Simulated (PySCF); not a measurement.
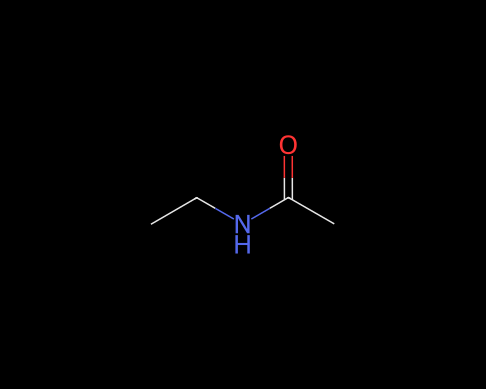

Structural formula above. The geometry was computed by an optimisation with PBE0-D3(BJ)/def2-SVP. No frequency run is at hand to confirm it as a minimum.

Describe the 3D structure.

Formula C₄H₉NO. As SMILES it reads `CCNC(C)=O`. It has no ring. Among its groups: amide. This geometry has C1 symmetry. Coordination: 3 C tetrahedral; 1 N trigonal planar; 1 C trigonal planar.

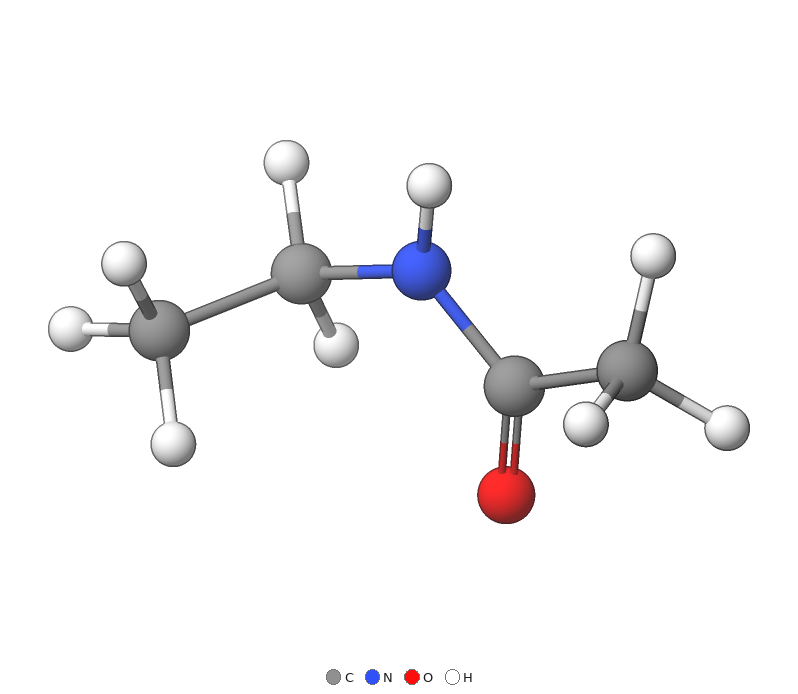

The PBE0-D3(BJ)/def2-SVP geometry optimisation behind this (15 atoms in its input) needed 38 s of wall time on one thread of AMD EPYC 9B45, with a peak memory of 0.53 GiB. The host was shared with other jobs.
